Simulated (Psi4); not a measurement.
# CH3In (SMILES C[In]): a chain of runs

Wanted: a series of 15 runs (CAM-B3LYP/def2-SVP, UCAM-B3LYP/def2-SVP) of CH3In and its partners. 

The calculation is run with Psi4 1.11.

### 1 Starting point

The species is CH3In (5 atoms), meant as a singlet with charge 0. SMILES: `C[In]`. The coordinates come from a PBE0-D4/def2-TZVP relaxation.

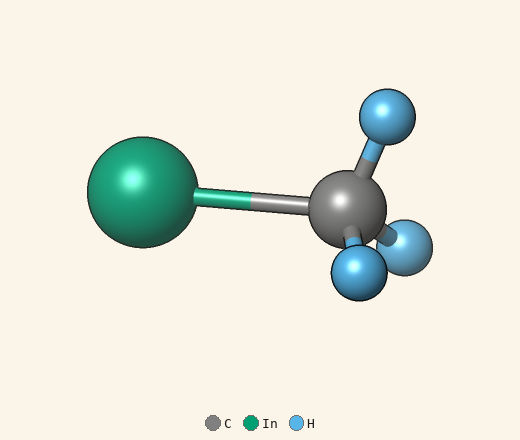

The structure, seen from a chosen angle (carbon grey, indium teal, hydrogen blue).

### 2 A single-point energy at CAM-B3LYP/def2-SVP (density fitting, core potential) (run 1)

Input file calc.inp:

```
memory 1600 mb

molecule {
  0 1
  C
  In 1 2.237599
  H 1 1.095905 2 111.2562
  H 1 1.095905 3 107.62869 2 122.12592
  H 1 1.0959 3 107.62891 4 115.74742
  symmetry c1
}

set basis def2-SVP
set reference rks

energy('cam-b3lyp')
```

Started as:

```bash
psi4 -n 1 calc.inp calc.out
```

calc.out, cut to the lines that bear on the results:

```text
[...]
    !!!  WARNING: ECP capability is in beta. Please check occupations closely.  !!!
[...]
  Running in c1 symmetry.
[...]
  Nuclear repulsion =   51.184427394875748
[...]
  Multiplicity = 1
[...]
  Nalpha       = 15
  Nbeta        = 15
[...]
    Number of basis functions: 55
[...]
   @DF-RKS iter   1:  -229.68078642941035   -1.09099e+00   1.26098e-02 ADIIS/DIIS
[...]
   @DF-RKS iter   7:  -229.95065458750079   -1.64937e-07   8.24331e-07 DIIS
[...]
    Orbital Energies [Eh]
    ---------------------
    Doubly Occupied:
       1A    -10.212885     2A     -4.723301     3A     -3.130433
       4A     -3.130433     5A     -3.117456     6A     -0.814138
       7A     -0.814138     8A     -0.807636     9A     -0.803314
      10A     -0.803314    11A     -0.716684    12A     -0.433752
      13A     -0.433751    14A     -0.405626    15A     -0.239223
[...]
  @DF-RKS Final Energy:  -229.95065458750079
   => Energetics <=
    Nuclear Repulsion Energy =             51.1844273948757476
    One-Electron Energy =                -489.9994011817429964
    Two-Electron Energy =                 225.5174673141815163
    DFT Exchange-Correlation Energy =     -16.6531481148150569
    Empirical Dispersion Energy =           0.0000000000000000
    VV10 Nonlocal Energy =                  0.0000000000000000
    Total Energy =                       -229.9506545875007930
[...]
 Multipole Moments:
 ------------------------------------------------------------------------------------
     Multipole            Electronic (a.u.)      Nuclear  (a.u.)        Total (a.u.)
 ------------------------------------------------------------------------------------
 L = 1.  Multiply by 2.5417464519 to convert [e a0] to [Debye]
 Dipole X            :          0.0000160           -0.0000178           -0.0000018
 Dipole Y            :          0.0000041           -0.0000002            0.0000039
 Dipole Z            :         25.0976494          -25.1162645           -0.0186150
 Magnitude           :                                                    0.0186150
[...]
```

It took 4.2 s on 1 thread of Intel Xeon Platinum 8375C at 2.90GHz (Ice Lake), shared host; peak memory 0.39 GiB.

### 3 The distorted shape: a single-point energy at CAM-B3LYP/def2-SVP (density fitting, core potential) (run 2)

Input file ch3in.py:

```python
import psi4

psi4.set_memory(1600000000)
psi4.set_num_threads(1)
psi4.set_output_file('ch3in.out', False)

molecule = psi4.geometry("""
0 1
C     -0.230744    -0.006912    -0.205923
In     1.724776    -0.789522     0.549267
H     -1.020934    -0.120982     0.544807
H     -0.502560    -0.460530    -0.972760
H     -0.162434     1.057708    -0.456753
symmetry c1
""")

psi4.set_options(dict(basis='def2-SVP'))

E, wfn = psi4.energy('CAM-B3LYP', return_wfn=True)
print(f'total energy {E:.8f} hartree = {E * 27.211386:.5f} eV')
```

Started as:

```bash
python ch3in.py
```

ch3in.out, cut to the lines that bear on the results:

```text
[...]
    !!!  WARNING: ECP capability is in beta. Please check occupations closely.  !!!
[...]
  Running in c1 symmetry.
[...]
  Nuclear repulsion =   51.899771496661572
[...]
  Multiplicity = 1
[...]
  Nalpha       = 15
  Nbeta        = 15
[...]
    Number of basis functions: 55
[...]
   @DF-RKS iter   1:  -229.62516182375850   -1.00530e+00   1.33277e-02 ADIIS/DIIS
[...]
   @DF-RKS iter   8:  -229.92531385556612   -2.08740e-08   4.04763e-07 DIIS
[...]
    Orbital Energies [Eh]
    ---------------------
    Doubly Occupied:
       1A    -10.196767     2A     -4.722902     3A     -3.130080
       4A     -3.130034     5A     -3.116997     6A     -0.813780
       7A     -0.813780     8A     -0.808168     9A     -0.802921
      10A     -0.802859    11A     -0.734146    12A     -0.455047
      13A     -0.432504    14A     -0.405902    15A     -0.238413
[...]
  @DF-RKS Final Energy:  -229.92531385556612
   => Energetics <=
    Nuclear Repulsion Energy =             51.8997714966615717
    One-Electron Energy =                -491.3091842818964210
    Two-Electron Energy =                 226.1876406007655191
    DFT Exchange-Correlation Energy =     -16.7035416710967795
    Empirical Dispersion Energy =           0.0000000000000000
    VV10 Nonlocal Energy =                  0.0000000000000000
    Total Energy =                       -229.9253138555661167
[...]
 Multipole Moments:
 ------------------------------------------------------------------------------------
     Multipole            Electronic (a.u.)      Nuclear  (a.u.)        Total (a.u.)
 ------------------------------------------------------------------------------------
 L = 1.  Multiply by 2.5417464519 to convert [e a0] to [Debye]
 Dipole X            :         21.8411438          -21.8804695           -0.0393257
 Dipole Y            :         -8.9014091            8.9005951           -0.0008140
 Dipole Z            :          8.2458482           -8.2805062           -0.0346580
 Magnitude           :                                                    0.0524247
[...]
```

On the terminal:

```text
total energy -229.92531386 hartree = -6256.58647 eV
```

Wall time 5.1 s (1 thread of Intel Xeon Platinum 8375C at 2.90GHz (Ice Lake), shared host); peak memory 0.39 GiB.

Runs 3 to 14 aren't shown in full; the table further down has their settings and results.

[end of part 1 of 2]
